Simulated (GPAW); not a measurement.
## A Zr chain with a Se atom bridging one bond: transmission at several levels

Aim: T(E), conductance and thermopower of a Zr chain with a Se atom bridging one bond, and what cheaper settings cost in accuracy.

Calculated with GPAW 26.7.0; GPAW LCAO, PAW setups; Landauer transmission from Green's functions with principal layers (ASE), zero bias.

## (1) The structure

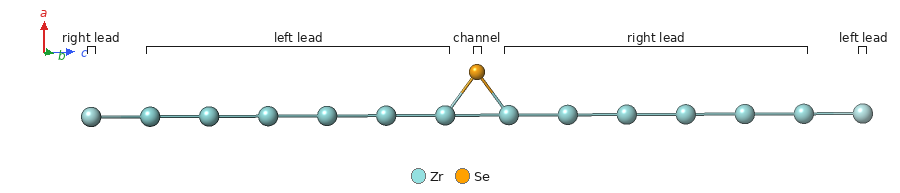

Start, viewed from the side, with the c axis across the page; zirconium light teal, selenium orange. Some periodic images of atoms are drawn too.

The cell holds 13 atoms: 12 Zr and 1 Se. Its edges and angles: a = 9.000 Å, b = 9.000 Å, c = 31.400 Å, α = 90.0°, β = 90.0°, γ = 90.0°. Regions: left lead, 6 atoms (6 Zr); channel, 1 atom (1 Se); right lead, 6 atoms (6 Zr). Vacuum lies along a and b. The structure is stacked along c, and the current runs across the ab planes.

## (2) GPAW, dzp

The script solves lead and junction separately, takes H and S in the orbital basis, and joins semi-infinite leads through their self-energies; the dzp basis is the working standard.

run.py

```python
import json
import numpy as np
from ase import Atoms
from ase.transport.calculators import TransportCalculator
from gpaw import GPAW, FermiDirac
from gpaw.lcao.tools import get_lcao_hamiltonian
from scipy.linalg import eigh

# The junction with lead layers at both ends, along the third cell vector
device = Atoms(
    ['Zr', 'Zr', 'Zr', 'Zr', 'Zr', 'Zr', 'Se', 'Zr', 'Zr', 'Zr', 'Zr', 'Zr', 'Zr'],
    positions=[
        [4.50000, 4.50000, 1.30000],
        [4.50000, 4.50000, 3.90000],
        [4.50000, 4.50000, 6.50000],
        [4.50000, 4.50000, 9.10000],
        [4.50000, 4.50000, 11.70000],
        [4.50000, 4.50000, 14.30000],
        [6.37524, 4.50000, 15.70000],
        [4.50000, 4.50000, 17.10000],
        [4.50000, 4.50000, 19.70000],
        [4.50000, 4.50000, 22.30000],
        [4.50000, 4.50000, 24.90000],
        [4.50000, 4.50000, 27.50000],
        [4.50000, 4.50000, 30.10000]],
    cell=[[9.0, 0.0, 0.0], [0.0, 9.0, 0.0], [0.0, 0.0, 31.4]],
    pbc=True)

# One principal layer of the lead: the first 4 atoms of the device
lead = Atoms(
    ['Zr', 'Zr', 'Zr', 'Zr'],
    positions=[
        [4.50000, 4.50000, 1.30000],
        [4.50000, 4.50000, 3.90000],
        [4.50000, 4.50000, 6.50000],
        [4.50000, 4.50000, 9.10000]],
    cell=[[9.0, 0.0, 0.0], [0.0, 9.0, 0.0], [0.0, 0.0, 10.4]],
    pbc=True)

settings = dict(mode='lcao', basis='dzp', xc='PBE', h=0.2,
                occupations=FermiDirac(0.1), maxiter=250,
                mixer=dict(beta=0.1, nmaxold=8, weight=100.0),
                convergence=dict(density=0.0001))
energies = np.arange(-2, 2 + 1e-9, 0.05)
eta = 0.0001
n1, n2 = 1, 1
# k and -k transmit alike, so half of the mesh across the current serves
mesh = [(i, j) for i in range(n1) for j in range(n2) if (i, j) <= (-i % n1, -j % n2)]
weights = np.array([1 if (i, j) == (-i % n1, -j % n2) else 2 for i, j in mesh]) / (n1 * n2)


def ground_state(atoms, size, txt):
    atoms.calc = GPAW(kpts={'size': size, 'gamma': True}, symmetry={'tolerance': 1e-3}, txt=txt, **settings)
    atoms.get_potential_energy()
    return atoms.calc.get_fermi_level()


def blocks(atoms, fermi, points, nz, cells):
    """H - E_F S and S between cell 0 and the cells above it, at each point across the current."""
    kz = np.arange(nz) / nz
    calc = atoms.calc.fixed_density(kpts=[(*k, z) for k in points for z in kz], symmetry='off', txt=None)
    H, S = get_lcao_hamiltonian(calc)
    H = (H - fermi * S).reshape(len(H), len(points), nz, *S.shape[1:])
    S = S.reshape(H.shape[1:])
    phases = [np.exp(-2j * np.pi * kz * R) / nz for R in cells]
    return [(np.einsum('skzij,z->ksij', H, p), np.einsum('kzij,z->kij', S, p)) for p in phases]


def pair(a, b):
    return np.block([[a, b], [b.T.conj(), a]])


def count_channels(h, s, cells, nk=240):
    """Half the number of times that the lead's bands cross each energy, unfolded to its shortest repeat."""
    b = len(h) // cells
    bands = []
    for k in (np.arange(nk + 1) + 0.5) / nk:
        hk, sk = h[:b, :b].copy(), s[:b, :b].copy()
        for R in range(1, cells):
            phase, block = np.exp(2j * np.pi * k * R), slice(R * b, (R + 1) * b)
            hk += h[:b, block] * phase + (h[:b, block] * phase).T.conj()
            sk += s[:b, block] * phase + (s[:b, block] * phase).T.conj()
        bands.append(eigh(hk, sk, eigvals_only=True))
    below = np.array(bands)[:, :, None] < energies
    return (below[1:] != below[:-1]).sum((0, 1)) / 2


fermi_lead = ground_state(lead, (1, 1, 11), 'lead.txt')
fermi_device = ground_state(device, (1, 1, 3), 'device.txt')
T, channels, eigen, tail, misfit, shifts = [], [], [], 0.0, 0.0, []
for first in range(0, len(mesh), 657):
    points = [(i / n1, j / n2) for i, j in mesh[first:first + 657]]
    (H0k, S0k), (H1k, S1k), (H2k, _) = blocks(lead, fermi_lead, points, 5, range(3))
    [(Hk, Sk)] = blocks(device, fermi_device, points, 2, [0])
    tail = max(tail, abs(H2k).max())
    for H0, S0, H1, S1, H, S in zip(H0k, S0k, H1k, S1k, Hk, Sk):
        n = len(S0)
        # Shift the lead onto the potential of the device's first layer
        shift = ((H[:, 0, 0] - H0[:, 0, 0]) / S0[0, 0]).real.mean()
        shifts.append(shift)
        misfit = max(misfit, abs(H[:, :n, :n] - H0 - shift * S0).max())
        Tk, Ck, Ek = [], [], []
        for s in range(len(H)):
            t = s % len(H0)  # a lead without moments serves both spins
            h1, s1 = pair(H0[t] + shift * S0, H1[t] + shift * S1), pair(S0, S1)
            leads = dict(h1=h1, s1=s1, energies=energies, eta=eta, eta1=eta, eta2=eta)
            calc = TransportCalculator(h=H[s], s=S, eigenchannels=3, **leads)
            Tk.append(calc.get_transmission())
            Ek.append(np.sort(calc.eigenchannels_ne, axis=0)[::-1])
            Ck.append(count_channels(h1, s1, 8))
        T.append(Tk)
        channels.append(Ck)
        eigen.append(Ek)
T, channels = np.array(T), np.array(channels)
mean, open_channels = np.einsum('kse,k->se', T, weights), np.einsum('kse,k->se', channels, weights)

print(f'basis functions: device {len(S)}, principal layer {n}')
print(f'Fermi level: lead {fermi_lead:.4f} eV, device {fermi_device:.4f} eV; lead shifted by {np.mean(shifts):.4f} eV')
print(f'largest coupling past the next layer {tail:.2e} eV, largest misfit of the first layer {misfit:.3f} eV')
print('  E-E_F (eV)   ' + 'T (one spin)  channels')
for e, t, c in zip(energies, mean.T, open_channels.T):
    print(f'{e:10.3f}  ', *[f'{x:11.4e}' for x in t], *[f'{x:9.4f}' for x in c])

kT = 8.617333e-5 * 300
fine = np.linspace(energies[0], energies[-1], 4001)
both = np.exp(np.interp(fine, energies, np.log(np.maximum(mean.sum(0) * 2 / len(mean), 1e-30))))
fermi = lambda mu: 1 / (1 + np.exp(np.clip((fine - mu) / kT, -200, 200)))
slope = fermi(0) * (1 - fermi(0)) / kT
G = np.trapezoid(both * slope, fine) / 2
seebeck = -np.trapezoid(both * slope * fine, fine) / (2 * G * 300) * 1e6
print(f'conductance at 300 K: {G:.5g} G0 a cell; thermopower {seebeck:.4g} uV/K')
bias = [0.1, 0.2, 0.5, 1.0, 1.5, 2.0]
current = [38.74 * np.trapezoid(both * (fermi(V / 2) - fermi(-V / 2)), fine) for V in bias]
for V, I in zip(bias, current):
    print(f'current from the zero-bias T(E) at {V} V: {I:.5g} uA')
zero = abs(energies).argmin()
json.dump(dict(energies=energies.tolist(), T=mean.tolist(), channels=open_channels.tolist(), G=G, seebeck=seebeck,
               bias=bias, current=current, tail=tail, misfit=misfit, shift=np.mean(shifts), n_device=len(S), n_lead=n,
               fermi=[fermi_lead, fermi_device], energy=device.get_potential_energy(),
               moments=device.get_magnetic_moments().tolist(), mesh=mesh, weights=weights.tolist(),
               T_k=T[:, :, zero].tolist(), eigen=np.array(eigen[0]).tolist()), open('result.json', 'w'))
```

On the command line:

```console
> OMP_NUM_THREADS=1 OPENBLAS_NUM_THREADS=1 python run.py
```

The program printed:

```text
basis functions: device 361, principal layer 116
Fermi level: lead -1.7892 eV, device -1.7695 eV; lead shifted by 0.0015 eV
largest coupling past the next layer 1.05e-05 eV, largest misfit of the first layer 0.058 eV
  E-E_F (eV)   T (one spin)  [channel counts left out]
    -2.000    5.5942e-01
    -1.950    6.3174e-01
    -1.900    6.9926e-01
    -1.850    7.6089e-01
    -1.800    8.1608e-01
    -1.750    8.6536e-01
    -1.700    9.0681e-01
    -1.650    9.4268e-01
    -1.600    9.7290e-01
    -1.550    1.0195e+00
    -1.500    1.0629e+00
    -1.450    1.1009e+00
    -1.400    1.1388e+00
    -1.350    1.1776e+00
    -1.300    1.2172e+00
    -1.250    1.2572e+00
[...]
1.650    2.6062e+00
     1.700    2.4716e+00
     1.750    2.2982e+00
     1.800    2.0821e+00
     1.850    1.8392e+00
     1.900    1.5934e+00
     1.950    1.3892e+00
     2.000    1.2128e+00
conductance at 300 K: 3.1153 G0 a cell; thermopower -13.13 uV/K
current from the zero-bias T(E) at 0.1 V: 24.452 uA
current from the zero-bias T(E) at 0.2 V: 50.059 uA
current from the zero-bias T(E) at 0.5 V: 130.39 uA
current from the zero-bias T(E) at 1.0 V: 264.66 uA
current from the zero-bias T(E) at 1.5 V: 393.21 uA
current from the zero-bias T(E) at 2.0 V: 507.47 uA
```

Elapsed: 80 s, on 1 thread of AMD EPYC 9R45, shared host; peak memory 1.2 GiB.

Numbers from this step:

```
conductance                                    : 3.115 G₀
largest coupling past the next principal layer : 1.05e-5 eV
largest misfit of the first principal layer    : 0.05796 eV
shift that aligns the lead                     : 0.001479 eV
basis functions of the junction                : 361
basis functions of a principal layer           : 116
transmission at the Fermi level (one spin)     : 2.861
```

One spin. Transmission, zone mean against energy, zero at the Fermi level:

```csv
energy (eV),"transmission, zone mean"
-2.0000,0.559
-1.7500,0.865
-1.5000,1.06
-1.2500,1.26
-1.0000,1.53
-0.7500,2.37
-0.5000,2.76
-0.2500,2.92
0.0000,2.86
0.2500,4.08
0.3500,4.09
0.5000,4.08
0.7500,4.01
1.0000,3.80
1.2500,3.05
1.5000,2.88
1.7500,2.30
2.0000,1.21
```

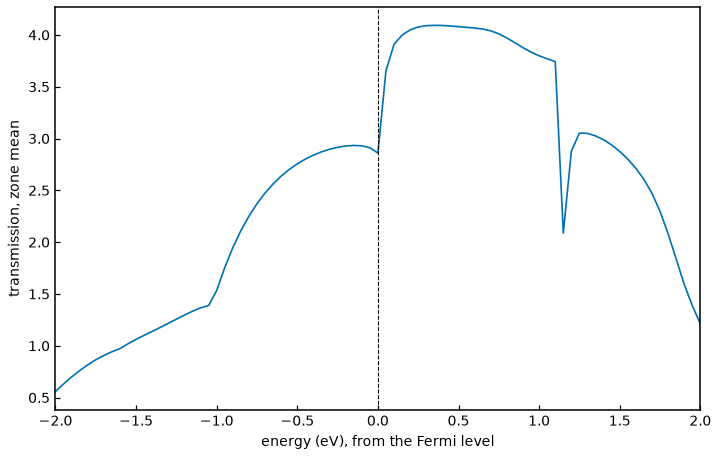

Transmission, zone mean against energy.

Not self-consistent under bias; the bias window is split evenly. Table of current through one cell, from the zero-bias transmission by bias:

```csv
bias (V),"current through one cell, from the zero-bias transmission (mA)"
0.100,0.0245
0.200,0.0501
0.500,0.130
1.000,0.265
1.500,0.393
2.000,0.507
```

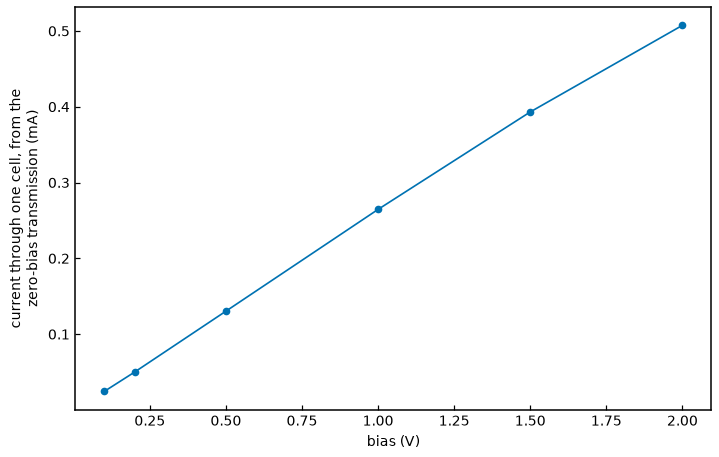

Current through one cell, from the zero-bias transmission, plotted against bias.

Transmission of the three most open eigenchannels against energy, zero at the Fermi level:

```csv
energy (eV),channel 1,channel 2,channel 3
-2.000,0.559,4.5e-8,2.3e-11
-1.800,0.816,4.3e-8,2.2e-11
-1.600,0.973,4.0e-8,9.9e-10
-1.400,0.998,0.0762,0.0643
-1.200,0.993,0.190,0.114
-1.000,0.982,0.332,0.170
-0.800,0.981,0.604,0.473
-0.600,0.981,0.848,0.603
-0.400,0.982,0.942,0.706
-0.200,0.983,0.977,0.774
0.000,0.989,0.975,0.827
0.200,0.996,0.987,0.915
0.400,0.992,0.946,0.943
0.600,0.993,0.956,0.952
0.800,0.998,0.945,0.934
1.000,0.995,0.923,0.856
1.200,0.976,0.780,0.687
1.400,0.982,0.920,0.747
1.600,0.966,0.920,0.658
1.800,0.955,0.887,0.195
2.000,0.978,0.234,2.7e-8
```

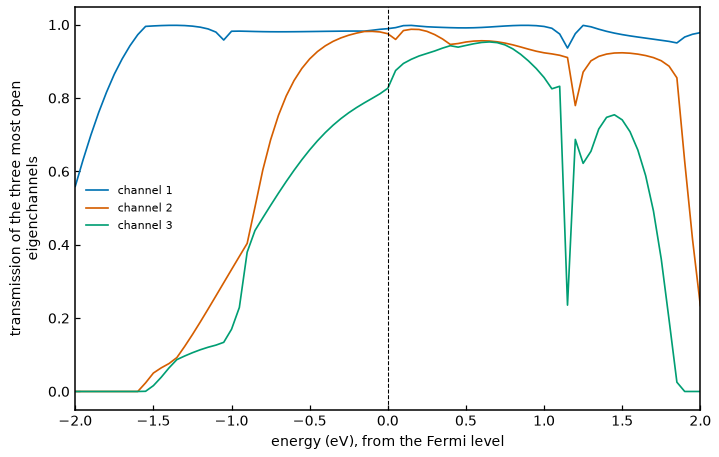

Transmission of the three most open eigenchannels against energy.

Couplings past the next layer reach 1.1e-5 eV, small enough to drop; the matrix elements of the cell's first layer differ from the bulk lead's by up to 0.058 eV. That layer keeps its own values in the calculation, and only beyond it is the lead taken as perfect. The Fermi levels of lead and junction count from different zeros of potential, one for each periodic cell; with both set to zero, the small remaining shift is what aligns them. By hand: G = 3.115 × 77.48 μS = 241 μS, a resistance of 4.14 kΩ; at 0.1 V a linear junction would pass 24.1 μA, and the integral over the bias window gives 24.5 μA.

## (3) GPAW, szp: basis = "szp(dzp)"

The second zeta is dropped, the polarisation orbitals stay.

Changes to run.py since step 2:

```diff
@@ -39,3 +39,3 @@
 
-settings = dict(mode='lcao', basis='dzp', xc='PBE', h=0.2,
+settings = dict(mode='lcao', basis='szp(dzp)', xc='PBE', h=0.2,
                 occupations=FermiDirac(0.1), maxiter=250,
```

The program printed:

```text
basis functions: device 201, principal layer 64
Fermi level: lead -1.7146 eV, device -1.7098 eV; lead shifted by 0.0022 eV
largest coupling past the next layer 1.05e-05 eV, largest misfit of the first layer 0.062 eV
  E-E_F (eV)   T (one spin)  [channel counts left out]
    -2.000    5.5064e-01
    -1.950    6.2277e-01
    -1.900    6.9078e-01
    -1.850    7.5348e-01
    -1.800    8.1017e-01
    -1.750    8.6059e-01
    -1.700    9.0470e-01
    -1.650    9.4288e-01
    -1.600    9.7643e-01
    -1.550    1.0288e+00
    -1.500    1.0719e+00
    -1.450    1.1105e+00
    -1.400    1.1487e+00
    -1.350    1.1876e+00
    -1.300    1.2273e+00
    -1.250    1.2672e+00
[...]
1.650    2.4488e+00
     1.700    2.2907e+00
     1.750    2.0944e+00
     1.800    1.8749e+00
     1.850    1.6329e+00
     1.900    1.4327e+00
     1.950    1.2515e+00
     2.000    1.1179e+00
conductance at 300 K: 2.9243 G0 a cell; thermopower -4.893 uV/K
current from the zero-bias T(E) at 0.1 V: 22.898 uA
current from the zero-bias T(E) at 0.2 V: 47.153 uA
current from the zero-bias T(E) at 0.5 V: 126.5 uA
current from the zero-bias T(E) at 1.0 V: 260.7 uA
current from the zero-bias T(E) at 1.5 V: 390.05 uA
current from the zero-bias T(E) at 2.0 V: 505.37 uA
```

It took 55 s on 1 thread; peak memory 1.2 GiB.

Numbers from this step:

```
conductance                                 : 2.924 G₀
largest misfit of the first principal layer : 0.06175 eV
shift that aligns the lead                  : 0.002239 eV
basis functions of the junction             : 201
basis functions of a principal layer        : 64
transmission at the Fermi level (one spin)  : 2.862
```

One spin. The transmission, zone mean by energy, zero at the Fermi level:

```csv
energy (eV),"transmission, zone mean"
-2.000,0.551
-1.800,0.810
-1.600,0.976
-1.400,1.15
-1.200,1.31
-1.000,1.56
-0.800,2.27
-0.600,2.66
-0.400,2.85
-0.200,2.93
0.000,2.86
0.200,4.01
0.400,4.08
0.600,4.09
0.800,4.01
1.000,3.84
1.200,2.64
1.300,3.01
1.400,2.92
1.600,2.58
1.800,1.87
2.000,1.12
```

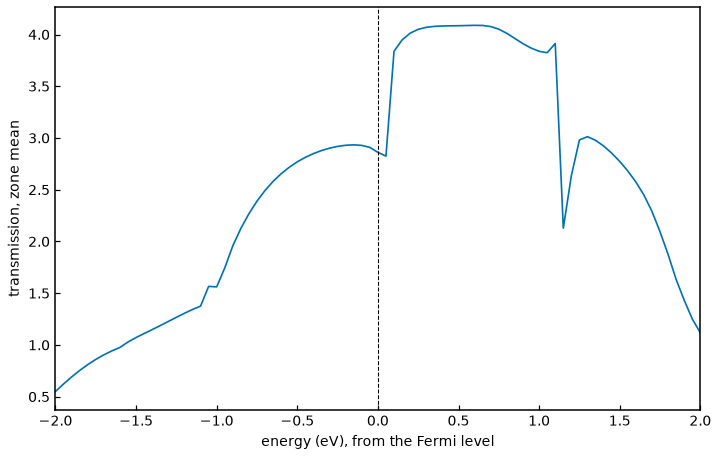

Transmission, zone mean, plotted against energy.

Not self-consistent under bias; the bias window is split evenly. Current through one cell, from the zero-bias transmission against bias:

```csv
bias (V),"current through one cell, from the zero-bias transmission (mA)"
0.100,0.0229
0.200,0.0472
0.500,0.126
1.000,0.261
1.500,0.390
2.000,0.505
```

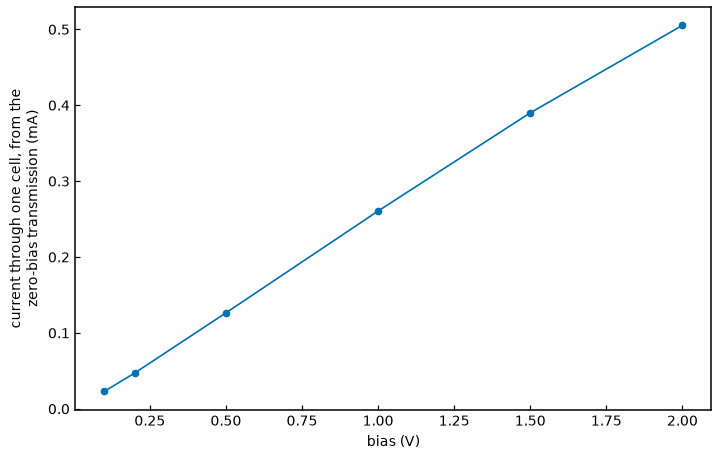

Current through one cell, from the zero-bias transmission, plotted against bias.

The transmission of the three most open eigenchannels by energy, zero at the Fermi level:

```csv
energy (eV),channel 1,channel 2,channel 3
-2.000,0.551,1.3e-7,0
-1.500,0.996,0.0465,0.0294
-1.000,0.987,0.337,0.215
-0.500,0.982,0.919,0.651
0.000,0.992,0.979,0.810
0.500,0.993,0.939,0.933
1.000,0.990,0.909,0.847
1.500,0.977,0.906,0.655
2.000,0.985,0.133,1.0e-7
```

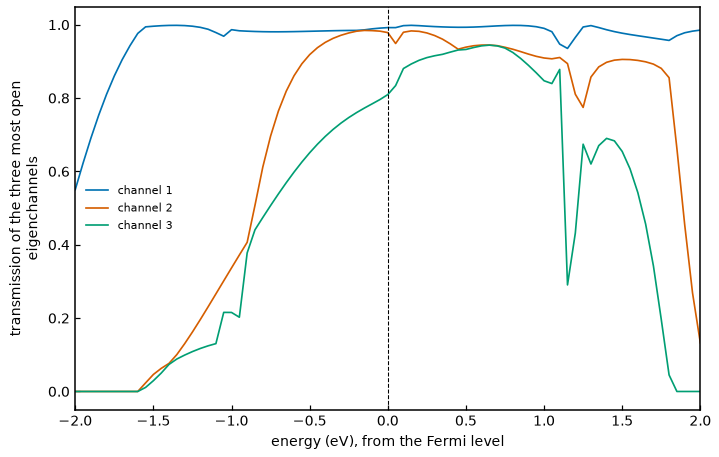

Transmission of the three most open eigenchannels against energy.

The conductance, 2.92 G₀, lies 6.1 % below that of the dzp run.

## (4) Minimal basis

One function for each valence shell of the setup, as for a first survey of a large system.

Changes to run.py since step 3:

```diff
@@ -39,3 +39,3 @@
 
-settings = dict(mode='lcao', basis='szp(dzp)', xc='PBE', h=0.2,
+settings = dict(mode='lcao', basis='sz(dzp)', xc='PBE', h=0.2,
                 occupations=FermiDirac(0.1), maxiter=250,
```

The program printed:

```text
basis functions: device 160, principal layer 52
Fermi level: lead -1.5754 eV, device -1.6037 eV; lead shifted by 0.0010 eV
largest coupling past the next layer 1.05e-05 eV, largest misfit of the first layer 0.066 eV
  E-E_F (eV)   T (one spin)  [channel counts left out]
    -2.000    6.2653e-01
    -1.950    6.9717e-01
    -1.900    7.6171e-01
[...]
1.950    1.2577e+00
     2.000    1.1198e+00
conductance at 300 K: 2.962 G0 a cell; thermopower -3.666 uV/K
current from the zero-bias T(E) at 0.1 V: 23.165 uA
current from the zero-bias T(E) at 0.2 V: 47.624 uA
current from the zero-bias T(E) at 0.5 V: 127.75 uA
current from the zero-bias T(E) at 1.0 V: 263.48 uA
current from the zero-bias T(E) at 1.5 V: 393.94 uA
current from the zero-bias T(E) at 2.0 V: 508.38 uA
```

Wall time 42 s (1 thread); peak memory 1.1 GiB.

This step gave:

| Quantity | Value |
| --- | --- |
| conductance | 2.962 G₀ |
| largest misfit of the first principal layer | 0.06623 eV |
| shift that aligns the lead | 9.78e-4 eV |
| basis functions of the junction | 160 |
| basis functions of a principal layer | 52 |
| transmission at the Fermi level (one spin) | 2.927 |

One spin. Transmission, zone mean against energy, zero at the Fermi level:

```csv
energy (eV),"transmission, zone mean"
-2.0000,0.627
-1.7500,0.912
-1.5000,1.08
-1.2500,1.28
-1.0000,1.55
-0.7500,2.41
-0.5000,2.81
-0.2500,2.96
0.0000,2.93
0.2500,4.09
0.4000,4.12
0.5000,4.12
0.7500,4.07
1.0000,3.92
1.2500,3.05
1.5000,2.84
1.7500,2.20
2.0000,1.12
```

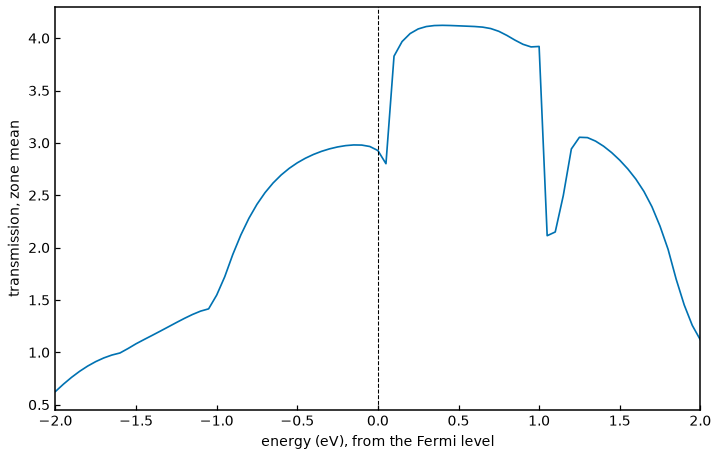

Transmission, zone mean against energy.

The conductance, 2.96 G₀, lies 4.9 % below that of the dzp run.

[end of part 1 of 2]

[Logs are printed without paths, hosts, clocks, repeated set-up lines and the standing remarks that a program may print on its own settings, such as how far it seeks lower states.]

[Hosts, paths, dates, database ids (printed as entryN), source tags and the programs' standing remarks are cut or masked in the printed files.]
